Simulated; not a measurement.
**The 1T-SbTeI monolayer between two gates**

How does the 1T-SbTeI monolayer take up charge from its gate?

Main program and level: unnamed code; plane-wave DFT, PBE-D3(BJ), built-in PAW.

## (1) Starting point

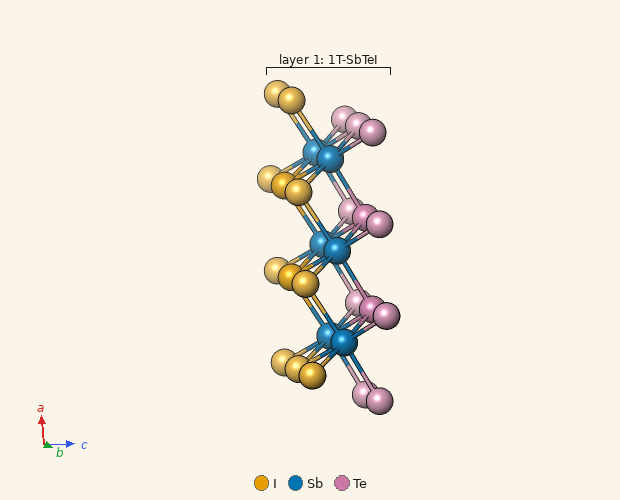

The starting structure, seen from the side, with the c axis across the page (iodine orange, antimony blue, tellurium pink). 2×1×1 cells are drawn. Some periodic images of atoms are drawn too.

The cell holds 3 atoms: 1 I, 1 Sb and 1 Te. Cell: a = 4.277 Å, b = 4.277 Å, c = 37.227 Å, α = 90.0°, β = 90.0°, γ = 120.0°. Vacuum lies along c.

## (2) Relaxing the slab

The starting cell is a guess, so the in-plane lattice and the atoms are relaxed first, with the slab cut off from its images along the normal.

input.yaml

```yaml
crystal:
  lattice:
    - [4.27725, 0.0, 0.0]
    - [-2.138625, 3.7042071583, 0.0]
    - [0.0, 0.0, 37.2274305558]
  atoms:
    - { symbol: I, position: [0.6666666667, 0.3333333333, 0.4579956163] }
    - { symbol: Sb, position: [0.0, 0.0, 0.5018373409] }
    - { symbol: Te, position: [0.3333333333, 0.6666666667, 0.5420043837] }
  periodic: [true, true, false]
kpoints:
  mp_grid: { grid: [12, 12, 1] }
hamiltonian:
  xc: pbe
  dispersion: d3bj
scf:
  occupations: { method: fermi_dirac, width: 0.05 }
  convergence: { dr2_threshold: 1.0e-09 }
relax:
  f_tol: 0.004
  max_steps: 90
  cell: {}
output:
  write_potential: true
  write_density: true
  volumetric_format: npy
```

On the command line:

```sh
$ dft run input.yaml --threads 4 --pin off --max-ram 6144MiB --backend cpu --events-out ev --progress --plain --runs-dir out
```

Numbers of over 12 decimals in the logs are rounded to 6 here.

The program printed:

```text
Warning: relax.cell: scf.convergence.dr2_threshold = 1e-9 eV is looser than the 1.74085177931e-10 eV advised for a relaxation that steers and ends on the stress (1e-10 eV for each atom of the cell: 3, times the square of relax.cell.stress_2d_tol = 0.05 N/m over 13.1 Å (the atoms' height at the walk's start and 5 Å past either face), 3.809e-2 GPa, over a crystal's default 0.05). What an SCF threshold leaves in a stress goes as its square root, and in the free energy as the threshold itself, and one threshold admits the most on a small cell: [figures from the program's tests cut] Set scf.convergence.dr2_threshold to 1.74085177931e-10 eV or tighter. [rest of the remark cut]
Engine: dft, x86_64-unknown-linux-gnu
Pseudopotentials: kind: paw
Pseudopotential: I, paw, valence charge 17, recommended cutoff 420 eV (normal), I.paw
Pseudopotential: Sb, paw, valence charge 15, recommended cutoff 420 eV (normal), Sb.paw
Pseudopotential: Te, paw, valence charge 16, recommended cutoff 420 eV (normal), Te.paw
Functional definition: PBE
  parameter kappa = 0.804
  parameter beta = 0.066725
  exchange = pbe_x(kappa = kappa, mu = beta*pi^2/3)
  correlation = pbe_c(beta = beta)
Crystal: 3 atoms, lattice volume = 589.825 Å³
Basis set: ecut = 420 eV, 11495 PW (Γ), exchange–correlation on 60×60×500 points (8 copies of the dense FFT grid, shifted against one another)
Bands: 29, of which v1, the nominal top of the filled ones, is band 24 counted from 1 (23 counted from 0)
Symmetry: 6 space group operations
Space group: P3m1 (ITA 156), of the structure as read, at distance tolerance 8.4e-5 Å
k-points: 19 of 144 (time reversal used)
Non-local potential: I, projectors of the file, l = 0: 2, l = 1: 2, l = 2: 2, l = 3: 2
Non-local potential: Sb, projectors of the file, l = 0: 2, l = 1: 2, l = 2: 2, l = 3: 2
Non-local potential: Te, projectors of the file, l = 0: 2, l = 1: 2, l = 2: 2, l = 3: 2
PAW form: soft (Blöchl's): semilocal exchange-correlation on the pseudo side does not see the compensation charge
PAW one-centre angular grid: I, 590 points (default); XC on 64 Gauss nodes
PAW one-centre angular grid: Sb, 590 points (default); XC on 64 Gauss nodes
PAW one-centre angular grid: Te, 590 points (default); XC on 64 Gauss nodes
Initial density: superposition of atomic densities (neutral atoms: chi_scale 0, normalization atom), corrected by the library's trained network
Initial wavefunctions: pseudopotential atomic-orbital guess
Functional: x = pbe(κ = 0.804, μ = 0.219515), c = pbe(β = 0.066725)
SCF iter   1: F=—  HF=-20978.438282 eV  |F-HF|=—  |Δ(HF+E_count)|=         —  Δρ=1.18e-3  dr2=1.91e-1  ethr=1.77e-3  ⟨swp⟩=18.1  Hψ=4251  notcnv=0
preconditioner: auto → Resta (q_TF=auto, 1.796 Å⁻¹)  ε∞=1.5  [insulator: Δε(μ)=0.705 eV  Ē_g=9.102 eV  σ=0.050 eV  W_gap=1.00  n_scr=62 (ndim 8)  ℏωp=6.5 eV  f_vac=0.806  D(μ)=0.00/eV (n_scr^D=0)  ε∞_Penn≈1.5  vacuum switching on, ρ_ref=6.0e-3 e/Å³]
SCF iter   2: F=—  HF=-20978.551666 eV  |F-HF|=—  |Δ(HF+E_count)|=   1.13e-1  Δρ=3.96e-3  dr2=1.51e0  ethr=3.98e-4  ⟨swp⟩=6.2  Hψ=1463  notcnv=0  defer=14  recentre
SCF iter   3: F=—  HF=-20978.420202 eV  |F-HF|=—  |Δ(HF+E_count)|=   1.31e-1  Δρ=4.44e-4  dr2=5.47e-3  ethr=3.98e-4  ⟨swp⟩=5.1  Hψ=1173  notcnv=0  defer=14
SCF iter   4: F=—  HF=-20978.420899 eV  |F-HF|=—  |Δ(HF+E_count)|=   6.97e-4  Δρ=2.59e-4  dr2=1.22e-3  ethr=1.14e-5  ⟨swp⟩=3.2  Hψ=1241  notcnv=0  defer=15
SCF iter   5: F=—  HF=-20978.420991 eV  |F-HF|=—  |Δ(HF+E_count)|=   9.23e-5  Δρ=1.36e-4  dr2=1.28e-4  ethr=2.54e-6  ⟨swp⟩=2.2  Hψ=674  notcnv=0  defer=15
SCF iter   6: F=—  HF=-20978.421097 eV  |F-HF|=—  |Δ(HF+E_count)|=   1.06e-4  Δρ=3.60e-5  dr2=1.81e-5  ethr=2.67e-7  ⟨swp⟩=3.3  Hψ=1132  notcnv=0  defer=15
SCF iter   7: F=—  HF=-20978.421105 eV  |F-HF|=—  |Δ(HF+E_count)|=   8.21e-6  Δρ=1.59e-5  dr2=4.65e-6  ethr=3.77e-8  ⟨swp⟩=3.3  Hψ=1185  notcnv=0  defer=15
SCF iter   8: F=—  HF=-20978.420977 eV  |F-HF|=—  |Δ(HF+E_count)|=   1.29e-4  Δρ=6.22e-6  dr2=6.22e-7  ethr=9.70e-9  ⟨swp⟩=3.3  Hψ=1031  notcnv=0  defer=15
SCF iter   9: F=—  HF=-20978.420977 eV  |F-HF|=—  |Δ(HF+E_count)|=   8.04e-8  Δρ=2.57e-6  dr2=7.80e-8  ethr=1.29e-9  ⟨swp⟩=3.3  Hψ=1005  notcnv=0  defer=15
SCF iter  10: F=—  HF=-20978.420977 eV  |F-HF|=—  |Δ(HF+E_count)|=   1.76e-9  Δρ=5.93e-7  dr2=3.16e-9  ethr=1.63e-10  ⟨swp⟩=2.5  Hψ=900  notcnv=0  defer=15
SCF iter  11: F=-20978.420977 eV  HF=-20978.420977 eV  |F-HF|=5.17e-10  |Δ(HF+E_count)|=   1.93e-9  Δρ=1.02e-7  dr2=7.75e-11  ethr=2.08e-12  ⟨swp⟩=12.1  Hψ=3858  notcnv=0
SCF 1 converged in 11 iterations: F = -20978.420977 eV  dr2 = 7.75e-11
  greatest PAW one-centre occupation: 0.999 electrons in one spin orbital (limit 2), on the I atom at site 0 (counted from 0), in its partial waves of l = 2
relax step   1: F+E_penalty+E_count = -20978.42097671 eV  Δ(F+E_penalty+E_count) = +0.000e0 eV  max|allowed force component| = 2.015e0 eV/Å  Δτ_max = 0.0000 Å  P = +3.918 N/m  Ω = 589.825 Å³  fix = [c, alpha, beta]  reactions: c +0.000 N/m  (11 SCF iters, accepted)
Crystal: 3 atoms, lattice volume = 595.005 Å³
Basis set: ecut = 420 eV, 11567 PW (Γ), exchange–correlation on 60×60×500 points (8 copies of the dense FFT grid, shifted against one another)
Initial density: handed on by an earlier stage of this run
Initial wavefunctions: those handed on with the density
iter 1 solved again at ethr=3.19e-4 eV; its pass at ethr=3.10e-3 eV (dr2=1.53e-1 eV) is discarded
SCF iter   1: F=—  HF=-20978.882701 eV  |F-HF|=—  |Δ(HF+E_count)|=         —  Δρ=2.40e-3  dr2=1.51e-1  ethr=3.19e-4  ⟨swp⟩=2.3  Hψ=4118  notcnv=0
preconditioner: auto → Resta (q_TF=auto, 1.793 Å⁻¹)  ε∞=1.5  [insulator: Δε(μ)=1.053 eV  Ē_g=8.771 eV  σ=0.050 eV  W_gap=1.00  n_scr=62 (ndim 8)  ℏωp=6.5 eV  f_vac=0.796  D(μ)=0.00/eV (n_scr^D=0)  ε∞_Penn≈1.5  vacuum switching on, ρ_ref=5.6e-3 e/Å³]
SCF iter   2: F=—  HF=-20978.967534 eV  |F-HF|=—  |Δ(HF+E_count)|=   8.48e-2  Δρ=3.65e-3  dr2=1.32e0  ethr=3.15e-4  ⟨swp⟩=5.8  Hψ=1692  notcnv=0  defer=11  recentre
SCF iter   3: F=—  HF=-20978.870164 eV  |F-HF|=—  |Δ(HF+E_count)|=   9.74e-2  Δρ=1.61e-3  dr2=3.68e-2  ethr=3.15e-4  ⟨swp⟩=5.2  Hψ=1216  notcnv=0  defer=12
SCF iter   4: F=—  HF=-20978.866390 eV  |F-HF|=—  |Δ(HF+E_count)|=   3.77e-3  Δρ=6.24e-4  dr2=1.22e-3  ethr=7.66e-5  ⟨swp⟩=2.5  Hψ=829  notcnv=0  defer=13
SCF iter   5: F=—  HF=-20978.866491 eV  |F-HF|=—  |Δ(HF+E_count)|=   1.01e-4  Δρ=1.50e-4  dr2=9.63e-5  ethr=2.55e-6  ⟨swp⟩=3.3  Hψ=980  notcnv=0  defer=13
[...]
SCF iter   8: F=—  HF=-20978.918315 eV  |F-HF|=—  |Δ(HF+E_count)|=   1.32e-4  Δρ=3.80e-6  dr2=1.35e-7  ethr=5.96e-9  ⟨swp⟩=3.1  Hψ=846  notcnv=0  defer=7
SCF iter   9: F=—  HF=-20978.918315 eV  |F-HF|=—  |Δ(HF+E_count)|=   9.52e-8  Δρ=1.04e-6  dr2=1.12e-8  ethr=2.82e-10  ⟨swp⟩=3.2  Hψ=1137  notcnv=0  defer=7
SCF iter  10: F=—  HF=-20978.918315 eV  |F-HF|=—  |Δ(HF+E_count)|=   5.89e-9  Δρ=3.47e-7  dr2=1.58e-9  ethr=2.34e-11  ⟨swp⟩=3.6  Hψ=1186  notcnv=0  defer=7
SCF iter  11: F=-20978.918315 eV  HF=-20978.918315 eV  |F-HF|=4.37e-11  |Δ(HF+E_count)|=   1.73e-9  Δρ=7.36e-8  dr2=5.24e-11  ethr=2.08e-12  ⟨swp⟩=10.6  Hψ=3509  notcnv=0
SCF 3 converged in 11 iterations: F = -20978.918315 eV  dr2 = 5.24e-11
relax step   3: F+E_penalty+E_count = -20978.91831508 eV  Δ(F+E_penalty+E_count) = -5.194e-2 eV  max|allowed force component| = 2.752e-1 eV/Å  Δτ_max = 0.1735 Å  P = -0.864 N/m  Ω = 591.442 Å³  energy of the carried Pulay correction = -4.583e-5 eV  fix = [c, alpha, beta]  reactions: c -0.000 N/m  (11 SCF iters, accepted)
[...]
relax step   4: F+E_penalty+E_count = -20978.93146833 eV  Δ(F+E_penalty+E_count) = -1.315e-2 eV  max|allowed force component| = 4.523e-2 eV/Å  Δτ_max = 0.0375 Å  P = -0.332 N/m  Ω = 587.747 Å³  energy of the carried Pulay correction = +5.907e-5 eV  fix = [c, alpha, beta]  reactions: c -0.000 N/m  (9 SCF iters, accepted)
[...]
relax step   5: F+E_penalty+E_count = -20978.93318592 eV  Δ(F+E_penalty+E_count) = -1.718e-3 eV  max|allowed force component| = 1.783e-2 eV/Å  Δτ_max = 0.0002 Å  P = -0.107 N/m  Ω = 583.458 Å³  energy of the carried Pulay correction = +1.816e-4 eV  fix = [c, alpha, beta]  reactions: c -0.000 N/m  (7 SCF iters, accepted)
[...]
relax step   6: F+E_penalty+E_count = -20978.93372024 eV  Δ(F+E_penalty+E_count) = -5.343e-4 eV  max|allowed force component| = 9.716e-3 eV/Å  Δτ_max = 0.0070 Å  P = +0.003 N/m  Ω = 580.119 Å³  energy of the carried Pulay correction = +2.777e-4 eV  fix = [c, alpha, beta]  reactions: c +0.000 N/m  (7 SCF iters, accepted)
[...]
relax step   7: F+E_penalty+E_count = -20978.93375276 eV  Δ(F+E_penalty+E_count) = -3.252e-5 eV  max|allowed force component| = 2.421e-3 eV/Å  Δτ_max = 0.0024 Å  P = -0.003 N/m  Ω = 579.713 Å³  energy of the carried Pulay correction = +2.894e-4 eV  fix = [c, alpha, beta]  reactions: c -0.000 N/m  (7 SCF iters, accepted)
Initial wavefunctions: pseudopotential atomic-orbital guess (no wavefunctions were taken with the density)
iter 1 solved again at ethr=2.45e-6 eV; its pass at ethr=3.10e-3 eV (dr2=1.18e-3 eV) is discarded
SCF iter   1: F=—  HF=-20978.933611 eV  |F-HF|=—  |Δ(HF+E_count)|=         —  Δρ=6.53e-6  dr2=4.81e-8  ethr=2.45e-6  ⟨swp⟩=5.1  Hψ=5856  notcnv=0
eigensolver tolerance schedule: the retry pair's looser diagonalisation over-reported the residual by 24477.45 of it (diagonalisation noise at an unbounded share of the residual, at the tolerance the schedule requests for it); recorded, not acted on — ethr = c·dr2/N_el stays at c = 1.0e-1
preconditioner: auto → Resta (q_TF=auto, 1.801 Å⁻¹)  ε∞=1.6  [insulator: Δε(μ)=1.267 eV  Ē_g=8.591 eV  σ=0.050 eV  W_gap=1.00  n_scr=62 (ndim 8)  ℏωp=6.5 eV  f_vac=0.790  D(μ)=0.00/eV (n_scr^D=0)  ε∞_Penn≈1.6  vacuum switching on, ρ_ref=5.4e-3 e/Å³]
SCF iter   2: F=—  HF=-20978.933481 eV  |F-HF|=—  |Δ(HF+E_count)|=   1.30e-4  Δρ=3.16e-6  dr2=4.97e-8  ethr=1.00e-10  ⟨swp⟩=5.6  Hψ=1846  notcnv=0
SCF iter   3: F=—  HF=-20978.933481 eV  |F-HF|=—  |Δ(HF+E_count)|=   5.19e-8  Δρ=2.53e-6  dr2=5.24e-7  ethr=1.00e-10  ⟨swp⟩=2.9  Hψ=986  notcnv=0  recentre
SCF iter   4: F=—  HF=-20978.933481 eV  |F-HF|=—  |Δ(HF+E_count)|=   3.56e-8  Δρ=1.24e-6  dr2=8.24e-9  ethr=1.00e-10  ⟨swp⟩=2.3  Hψ=669  notcnv=0
SCF iter   5: F=-20978.933481 eV  HF=-20978.933481 eV  |F-HF|=3.64e-12  |Δ(HF+E_count)|=   3.29e-9  Δρ=2.42e-7  dr2=1.64e-10  ethr=2.08e-12  ⟨swp⟩=15.9  Hψ=4439  notcnv=0
SCF 8 converged in 5 iterations: F = -20978.933481 eV  dr2 = 1.64e-10
relax step   8: F+E_penalty+E_count = -20978.93348056 eV  Δ(F+E_penalty+E_count) = +2.722e-4 eV  max|allowed force component| = 2.399e-3 eV/Å  Δτ_max = 0.0000 Å  P = -0.004 N/m  Ω = 579.713 Å³  fix = [c, alpha, beta]  reactions: c -0.000 N/m  stress off target by 3.81e-3 N/m on what of the cell is left free  SCF on the basis re-selected at this cell (its energy is not comparable with the rows above)  (5 SCF iters)
basis re-selected at this cell: Δ(F+E_penalty+E_count) = +2.722e-4 eV, ΔP = -0.001 N/m vs the last step (what re-selecting the basis moved, of the pressure what is left beyond the Pulay correction that the steps carried, after the strain that the cell walked since its last selection, with what the two solves' SCF thresholds leave and, on support functions, any second-order correction that the steps lacked; it is no m [...]
WARN: The output density's exchange-correlation potential varies sharply where the density is thin. Do not read a vacuum level from v_tot or v_xc, or from such a field of the output density. On a cell that repeats whose density bears no net charge and no dipole along the vacuum's axis use v_es (v_loc + v_h of the components); under efield.dipole_correction with no amplitude use v_es + v_field, which holds any externa [...]
SCF converged after 5 iterations
Free energy (F): -20978.933481 eV
Harris-Foulkes:  -20978.933481 eV  (|F-HF|=3.64e-12)
Internal energy: -20978.933480 eV  (E = F + TS)
E sigma→0 (E₀):  -20978.933480 eV
Entropy (-TS):   -0.000000 eV (-0.000 meV/atom)
Fermi energy:    -4.624783 eV
--- Per-component energies (eV) ---
  E_band       = -1442.337938
  E_kinetic    = 574.411263
  E_local      = -104313.878330  (includes V_loc(G=0)·N_el)
  E_nonlocal   = -40.657533
  E_hartree    = 51975.877763
  E_xc         = -390.064427
  E_vxc        = -327.746480  (∫ρ·V_xc dr)
  E_paw        = -14051.295081  (= ΣΔE_a)
  E_vpaw       = -1286.221126  (= ΣTr[D̂ρ^β])
  E_aug_tail   = -0.000187  (compensation charges beyond the density's cutoff)
  E_ewald      = 45267.526189
  E_disp       = -0.853137  (pairwise vdW)
  E_smearing   = -0.000000  (= −TS)
  E_closure    = -0.000000  (closes the sum)
  Σ components = -20978.933481   (vs F -20978.933481, Δ=0.00e0)
--- Forces (eV/Å), atoms counted from 1 ---
  atom   1  I      0.00000000     0.00000000    -0.00064259
  atom   2  Sb     0.00000000     0.00000000     0.00239921
  atom   3  Te     0.00000000    -0.00000000    -0.00175531
  max |Σ_I F_I| component: 1.30e-6 eV/Å
--- 2D stress c σ (N/m, compression-positive) ---
       -0.003811      -0.000000      -0.000000
       -0.000000      -0.003811      -0.000000
       -0.000000      -0.000000      -0.000000
  P = ½ c Tr σ = -0.0038 N/m
--- Band table (eV; the first three rows and the last of 19) ---
  k-point 0: bands = [... 20 lower, -6.7000, -6.0961, -6.0961, -5.8296, -4.0461, -3.4873, -3.4873, -0.7558, ... 1 higher]
  k-point 1: bands = [... 20 lower, -6.8612, -6.4501, -6.0805, -5.4759, -3.8068, -3.4085, -3.3736, -0.6600, ... 1 higher]
  k-point 2: bands = [... 20 lower, -7.1926, -6.9011, -6.1159, -5.3699, -3.7161, -3.1080, -2.8085, -0.4696, ... 1 higher]
  k-point 18: bands = [... 20 lower, -8.8909, -7.0408, -6.9016, -5.9893, -2.9187, -2.4082, -2.0606, 1.2325, ... 1 higher]
  the weakly bound empty levels are not read free of the cell's end (no_gap_told)
--- Relaxed structure (7 steps of the walk, 7 accepted, 1 SCFs on fresh bases) ---
  F+E_penalty+E_count = -20978.93348056 eV   max|allowed force component| = 2.399e-3 eV/Å   (the final SCF, on the basis selected at the relaxed cell)
  cell:  # Å, volume = 579.7128 Å³
    - [4.240427, 0, 0]
    - [-2.120214, 3.672318, 0]
    - [0, 0, 37.2274305558]
  atoms:
    - { symbol: I, position: [0.666667, 0.333333, 0.448768] }
    - { symbol: Sb, position: [1.790938797414977e-18, 0, 0.503691] }
    - { symbol: Te, position: [0.333333, 0.666667, 0.549379] }
```

It took 45 s on 4 threads of Intel Xeon Platinum 8488C (Sapphire Rapids), shared host; peak memory 1.1 GiB; 2.8 min of CPU time.

Relaxation path:

```
step  energy less that of the first step (eV)  largest force component (eV/Å)  volume (Å³)
   1                                   0.0000                          2.0153       589.82
   2                                  -0.4454                          0.6873       595.00
   3                                  -0.4973                          0.2752       591.44
   4                                  -0.5105                          0.0452       587.75
   5                                  -0.5122                          0.0178       583.46
   6                                  -0.5127                          0.0097       580.12
   7                                  -0.5128                          0.0024       579.71
  8*                                  -0.5125                          0.0024       579.71
```

Relaxation steps marked * repeat the geometry before them on a plane-wave basis chosen anew for their cell, so energy and pressure can jump there.

The run keeps the 6 symmetry operations that it works with, so distortions that break them were not tested.

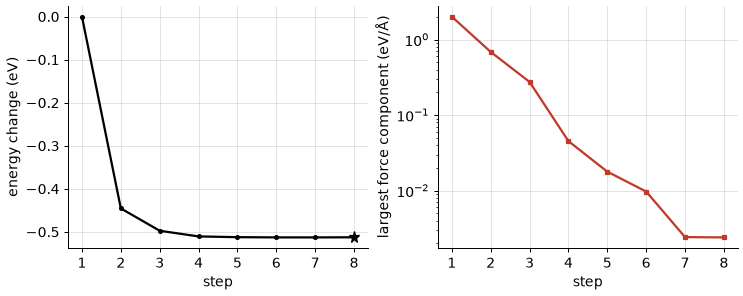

Energy and largest force along the relaxation. Stars mark steps on a basis chosen anew.

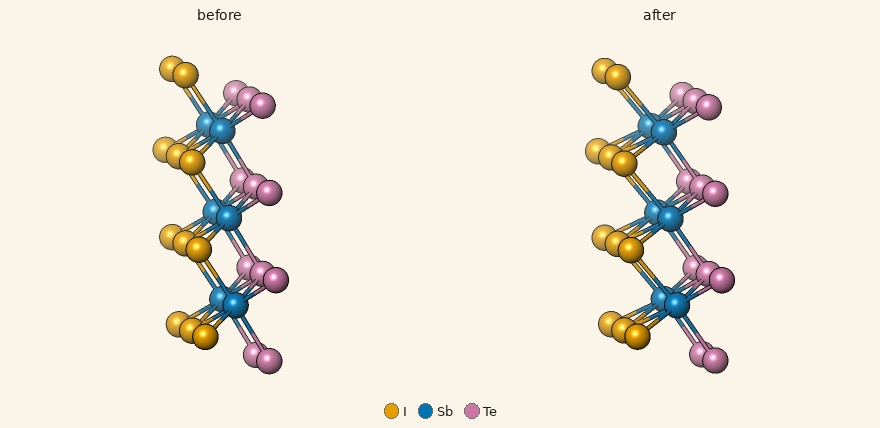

The structure before and after the relaxation, drawn at the same scale.

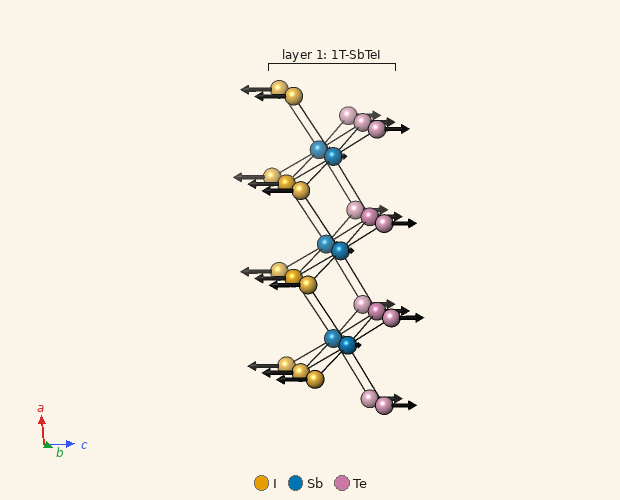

Displacements in the relaxation, exaggerated, measured against the changing cell; the longest in the cell stands for 0.34 Å. 2×1×1 cells are drawn. Some periodic images of atoms are drawn too.

```
cell as run  before  after  change
      a (Å)   4.277  4.240  -0.9 %
      b (Å)   4.277  4.240  -0.9 %
```

The atoms that moved most (Å, along periodic axes as changes of fractional coordinates times the final cell, across vacuum about the mean position):

```
atom     dx     dy      dz  length
  I1  0.000  0.000  -0.344   0.344
 Te3  0.000  0.000   0.275   0.275
 Sb2  0.000  0.000   0.069   0.069
```

The relaxed structure:

```
I Sb Te
1.0
     4.24043    0.00000    0.00000
    -2.12021    3.67232    0.00000
     0.00000    0.00000   37.22743
I Sb Te
1 1 1
Direct
  0.66667 0.33333 0.44877
  0.00000 0.00000 0.50369
  0.33333 0.66667 0.54938
```

The lattice constant a goes from 4.277 to 4.240 Å.

(Continued in part 2 of 4.)

[Logs are printed without paths, hosts, clocks, repeated set-up lines and the standing remarks that a program may print on its own settings, such as how far it seeks lower states.]

[Hosts, paths, dates, database ids (printed as entryN), source tags and the programs' standing remarks are cut or masked in the printed files.]

[Maps of the electrostatic potential energy from the program leave out the sawtooth potential of an applied field or a dipole correction, so their vacuum need not be flat; planar profiles and work functions include it.]
